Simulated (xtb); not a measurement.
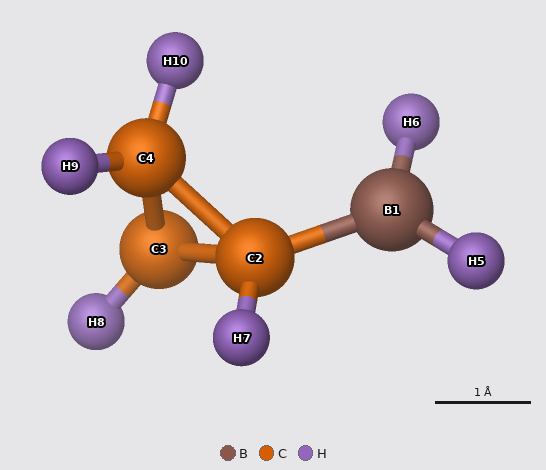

Figure 1. The structure as given in the input (ball-and-stick view, seen on its broad side; atoms are numbered from 1 in the order of the input). Bond lengths as drawn: B–C 1.54 Å, B–H 1.17 Å, C–C 1.44 to 1.55 Å and C–H 1.07 to 1.09 Å.

# Frequency calculation, with input and output: C₃H₆B (part 1 of 2)

The run: frequency calculation of C₃H₆B, multiplicity 2. Method and program: GFN2-xTB (xtb 6.7.1).

The geometry was optimised with GFN2-xTB.

**Input (coord)**
```
$coord
     -2.340595880700      1.346637733670     -1.257329277020  b
     -0.165577803040     -0.528745369670     -0.803700520803  c
      0.234363833976     -1.746957315910      1.685786881256  c
      1.966845847772      0.260555438063      1.049100355347  c
     -3.314163882846      1.452708061045     -3.238404762510  h
     -3.007140079378      2.668463363323      0.382178211444  h
      0.430385124884     -1.680665723458     -2.406566219711  h
      0.538666431825     -3.702030169926      2.100241614909  h
      3.915814886405     -0.159927521927      0.557828254728  h
      1.741401521104      2.089999299314      1.930827667836  h
$end
```

**File .CHRG**
```
0
```

**File .UHF**
```
1
```

**File input.inp**
```
$hess
   step=0.0002
$end
```

Command:
```bash
xtb coord --gfn 2 -I input.inp --hess -P 1 > run.log 2> xtb.err
```

**Log**
```
* xtb version 6.7.1
   ID    Z sym.   atoms
    1    5 b      1
    2    6 c      2-4
    3    1 h      5-10

           -------------------------------------------------
          |                Calculation Setup                |
           -------------------------------------------------

          program call               : xtb coord --gfn 2 -I input.inp --hess -P 1
          coordinate file            : coord
          omp threads                :                     1

           -------------------------------------------------
          |                 G F N 2 - x T B                 |
           -------------------------------------------------

      * Hamiltonian:
        H0-scaling (s, p, d)           1.850000    2.230000    2.230000
        zeta-weighting                 0.500000
      * Dispersion:
        s8                             2.700000
        a1                             0.520000
        a2                             5.000000
        s9                             5.000000
      * Repulsion:
        kExp                           1.500000    1.000000
        rExp                           1.000000
      * Coulomb:
        alpha                          2.000000
        third order                    shell-resolved
        anisotropic                    true
        a3                             3.000000
        a5                             4.000000
        cn-shift                       1.200000
        cn-exp                         4.000000
        max-rad                        5.000000

          ...................................................
          :                      SETUP                      :
          :.................................................:
          :  # basis functions                  22          :
          :  # atomic orbitals                  22          :
          :  # shells                           14          :
          :  # electrons                        21          :
          :  max. iterations                   250          :
          :  Hamiltonian                  GFN2-xTB          :
          :  restarted?                      false          :
          :  GBSA solvation                  false          :
          :  PC potential                    false          :
          :  electronic temp.          300.0000000     K    :
          :  accuracy                    1.0000000          :
          :  -> integral cutoff          0.2500000E+02      :
          :  -> integral neglect         0.1000000E-07      :
          :  -> SCF convergence          0.1000000E-05 Eh   :
          :  -> wf. convergence          0.1000000E-03 e    :
          :  Broyden damping             0.4000000          :
          :  net charge                          0          :
          :  unpaired electrons                  1          :
          ...................................................

 iter      E             dE          RMSdq      gap      omega  full diag
   1    -10.5971311 -0.105971E+02  0.772E+00    3.28       0.0  T
   2    -10.7008911 -0.103760E+00  0.529E+00    0.48       1.0  T
   3    -10.6978479  0.304322E-02  0.297E+00    3.35       1.0  T
   4    -10.7378065 -0.399586E-01  0.103E+00    1.71       1.0  T
   5    -10.7407453 -0.293882E-02  0.403E-01    2.09       1.0  T
   6    -10.7413310 -0.585715E-03  0.146E-01    1.88       1.0  T
   7    -10.7413905 -0.594392E-04  0.594E-02    1.88       1.0  T
   8    -10.7413975 -0.703138E-05  0.227E-02    1.88       1.4  T
   9    -10.7413985 -0.100547E-05  0.104E-02    1.87       3.0  T
  10    -10.7413998 -0.128383E-05  0.317E-03    1.87      10.0  T
  11    -10.7413999 -0.984712E-07  0.128E-03    1.88      24.6  T
  12    -10.7413999 -0.157808E-07  0.327E-04    1.88      96.8  T
  13    -10.7413999 -0.105396E-08  0.858E-05    1.88     368.7  T

   *** convergence criteria satisfied after 13 iterations ***

         #    Occupation            Energy/Eh            Energy/eV
      -------------------------------------------------------------
         1        2.0000           -0.6381805             -17.3658
       ...           ...                  ...                  ...
         5        2.0000           -0.5001250             -13.6091
         6        2.0000           -0.4730390             -12.8720
         7        2.0000           -0.4435084             -12.0685
         8        2.0000           -0.4266039             -11.6085
         9        2.0000           -0.4196676             -11.4197
        10        2.0000           -0.4126383             -11.2285
        11        1.0000           -0.3181225              -8.6566 (HOMO)
        12                         -0.2491857              -6.7807 (LUMO)
        13                         -0.0315682              -0.8590
        14                          0.1119298               3.0458
        15                          0.1264269               3.4403
        16                          0.1655145               4.5039
       ...                                ...                  ...
        22                          0.4619994              12.5716
      -------------------------------------------------------------
                  HL-Gap            0.0689368 Eh            1.8759 eV
             Fermi-level           -0.3245173 Eh           -8.8306 eV

 SCC (total)                   0 d,  0 h,  0 min,  0.004 sec
 SCC setup                      ...        0 min,  0.000 sec (  2.564%)
 Dispersion                     ...        0 min,  0.000 sec (  1.167%)
 classical contributions        ...        0 min,  0.000 sec (  0.406%)
 integral evaluation            ...        0 min,  0.000 sec ( 11.973%)
 iterations                     ...        0 min,  0.002 sec ( 54.772%)
 molecular gradient             ...        0 min,  0.001 sec ( 26.045%)
 printout                       ...        0 min,  0.000 sec (  2.907%)

         :::::::::::::::::::::::::::::::::::::::::::::::::::::
         ::                     SUMMARY                     ::
         :::::::::::::::::::::::::::::::::::::::::::::::::::::
         :: total energy             -10.576913589822 Eh    ::
         :: gradient norm              0.000042957250 Eh/a0 ::
         :: HOMO-LUMO gap              1.875865061970 eV    ::
         ::.................................................::
         :: SCC energy               -10.741397834364 Eh    ::
         :: -> isotropic ES            0.019553184752 Eh    ::
         :: -> anisotropic ES          0.004926802915 Eh    ::
         :: -> anisotropic XC          0.005542758759 Eh    ::
         :: -> dispersion             -0.004293566497 Eh    ::
         :: repulsion energy           0.164484244542 Eh    ::
         :: add. restraining           0.000000000000 Eh    ::
         :: total charge               0.000000000000 e     ::
         :::::::::::::::::::::::::::::::::::::::::::::::::::::

           -------------------------------------------------
          |                Numerical Hessian                |
           -------------------------------------------------
step length          :   0.00020
SCC accuracy         :   0.30000
Hessian scale factor :   1.00000
frozen atoms in %    :   0.00000    0
RMS gradient         :   0.00004
estimated CPU  time      0.00 min

writing file <hessian>.

 projected vibrational frequencies (cm⁻¹)
eigval :       -0.00    -0.00     0.00     0.00     0.00     0.00
eigval :      167.37   273.32   335.13   635.17   780.21   814.83
eigval :      823.01   846.81   883.61  1014.22  1029.17  1032.42
eigval :     1060.22  1091.85  1202.37  1236.54  1379.88  1451.77
eigval :     2641.16  2677.39  2935.64  2982.36  3052.95  3139.04
           -------------------------------------------------
          |                Property Printout                |
           -------------------------------------------------

    * Orbital Energies and Occupations

         #    Occupation            Energy/Eh            Energy/eV
      -------------------------------------------------------------
         1        2.0000           -0.6381801             -17.3658
         2        2.0000           -0.5653992             -15.3853
         3        2.0000           -0.5497066             -14.9583
         4        2.0000           -0.5207033             -14.1691
         5        2.0000           -0.5001244             -13.6091
         6        2.0000           -0.4730385             -12.8720
         7        2.0000           -0.4435081             -12.0685
         8        2.0000           -0.4266035             -11.6085
         9        2.0000           -0.4196673             -11.4197
        10        2.0000           -0.4126380             -11.2285
        11        1.0000           -0.3181221              -8.6565 (HOMO)
        12                         -0.2491849              -6.7807 (LUMO)
        13                         -0.0315677              -0.8590
        14                          0.1119302               3.0458
        15                          0.1264272               3.4403
        16                          0.1655148               4.5039
        17                          0.2343899               6.3781
        18                          0.2689733               7.3191
        19                          0.3524043               9.5894
        20                          0.3681035              10.0166
        21                          0.4093878              11.1400
        22                          0.4619998              12.5717
      -------------------------------------------------------------
                  HL-Gap            0.0689372 Eh            1.8759 eV
             Fermi-level           -0.3245168 Eh           -8.8306 eV

     #   Z          covCN         q      C6AA      α(0)
     1   5 b        2.783     0.233    17.833     7.060
     2   6 c        3.777    -0.083    22.112     6.700
     3   6 c        2.884    -0.070    29.733     8.940
     4   6 c        3.803    -0.045    21.372     6.582
     5   1 h        0.939    -0.095     5.395     3.631
     6   1 h        0.939    -0.091     5.237     3.578
     7   1 h        0.924     0.026     2.639     2.540
     8   1 h        0.927     0.040     2.443     2.444
     9   1 h        0.925     0.033     2.544     2.494
    10   1 h        0.925     0.051     2.307     2.375

 Mol. C6AA /au·bohr⁶  :        891.560439
 Mol. C8AA /au·bohr⁸  :      20672.732096
 Mol. α(0) /au        :         46.344511

Wiberg/Mayer (AO) data.
largest (>0.10) Wiberg bond orders for each atom
```

Cost: the xtb run behind this (10 atoms in its input) took 0.18 s of wall time on one thread of Intel Xeon at 2.7 GHz. The host was shared with other jobs.
